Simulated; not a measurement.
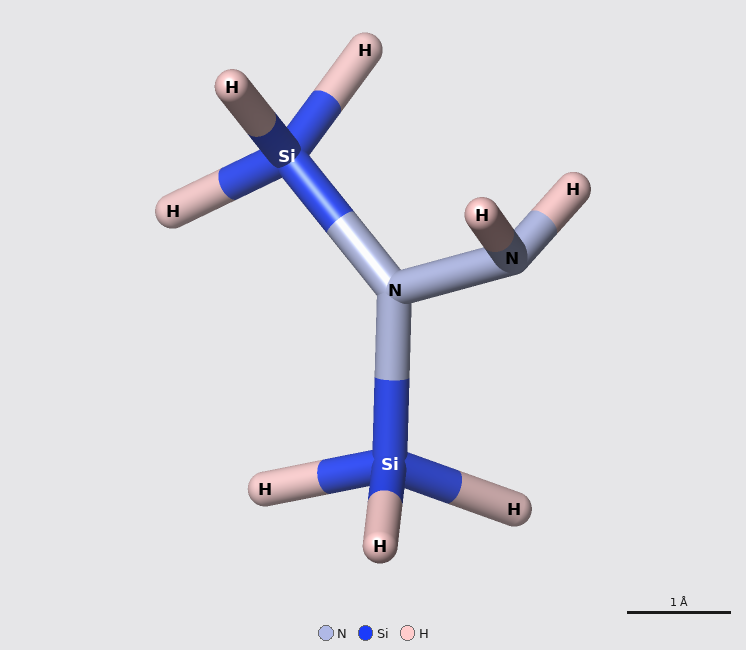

The picture shows a molecular structure as a stick model.

The geometry was computed by an optimisation with PBE0-D4/def2-TZVP.

> Which formula does it have?

H8N2Si2, 12 atoms: 8 hydrogen, 2 nitrogen and 2 silicon.

> How many atoms are distinct by symmetry?

9: 1 N, 1 N, 1 Si, 1 Si, 2 H, 1 H, 2 H, 2 H, 1 H.

> Count the bonded pairs by element.

6 Si–H, 2 N–Si, 2 N–H, 1 N–N.

The parts below concern this one geometry. Atoms keep their numbers from picture to picture.

## Shape

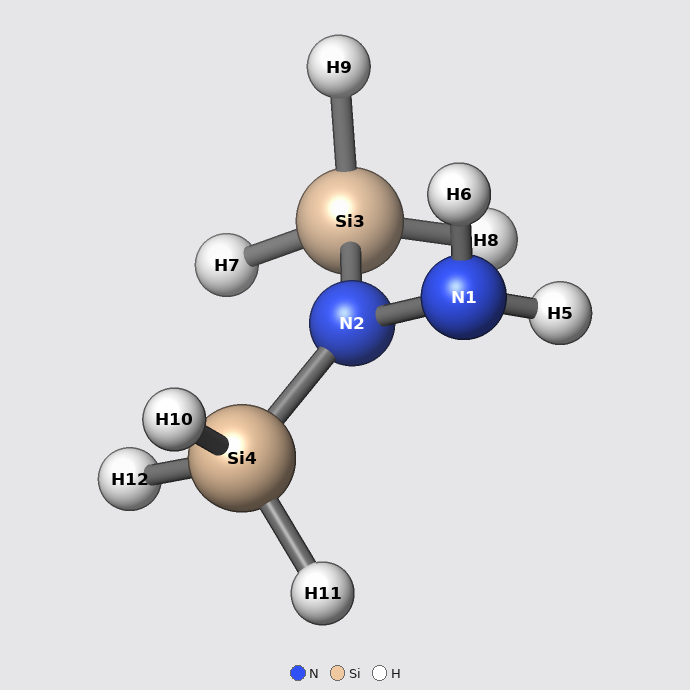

Atoms carry their numbers in the input.

Which atoms are bonded, and how long are the bonds?

```
   bond  length (Å)   order
  N1–N2       1.433  single
  N1–H5       1.015  single
  N1–H6       1.015  single
 N2–Si3       1.727  single
 N2–Si4       1.730  single
 Si3–H7       1.483  single
 Si3–H8       1.491  single
 Si3–H9       1.491  single
Si4–H10       1.487  single
Si4–H11       1.487  single
Si4–H12       1.487  single
```

## Vibrations

Harmonic vibrations computed with RKS PBE0-D4/def2-TZVP at a stationary point of the same level.

> How many vibrational modes are there, and where do they lie?

30 modes: 102, 141, 184, 210, 230, 319, 545, 631, 697, 707, 739, 906, 921, 928, 932, 957, 966, 994, 1082, 1158, 1300, 1662, 2190, 2199, 2216, 2221, 2225, 2246, 3475, 3565 cm⁻¹.

## Dipole moment

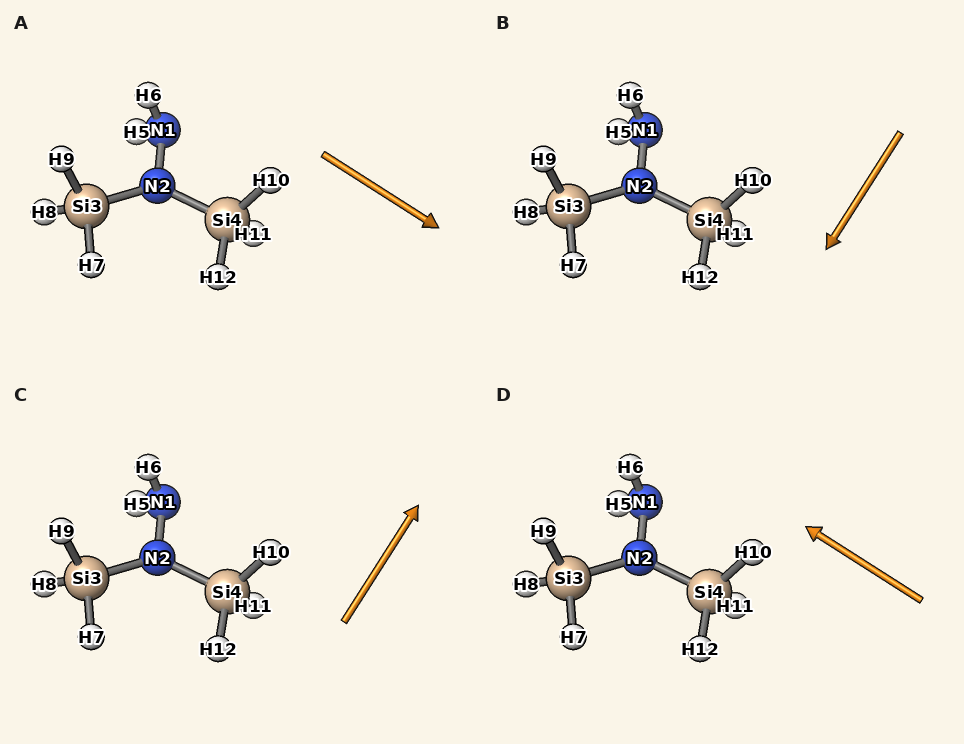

The same molecule four times, each with an arrow. Method: RKS PBE0-D4/def2-TZVP.

> Which arrow points along the dipole moment, from the negative to the positive end?

D. The dipole moment is 1.43 D; it points from the side of H12 to the side of H8, H9 (the outermost atoms at the two ends).

## Charges

The questions are on Mulliken charges. Properties computed with RKS B3LYP-D4/def2-TZVPP.

List the Mulliken charges.

```csv
atom,value (e)
N1,−0.28
N2,−0.27
Si3,0.32
Si4,0.38
H5,0.15
H6,0.15
H7,−0.06
H8,−0.08
H9,−0.08
H10,−0.08
H11,−0.08
H12,−0.08
```

Mulliken values depend strongly on the basis set and can even reverse the polarity of a bond.

Wall-clock times with 12 atoms in the input: B3LYP-D4/def2-TZVPP single point, 3.1 s; PBE0-D4/def2-TZVP relaxation, 34 s; PBE0-D4/def2-TZVP vibrational analysis, 92 s. They ran on 4 threads of Intel Xeon Platinum 8581C. Launch command: `dft run in.yaml --threads 4 --pin off --events-out ev --progress --plain --max-ram 10444MiB`. The times give a sense of scale, and aren't a controlled comparison. The hosts were shared with other jobs. The program was a development build.
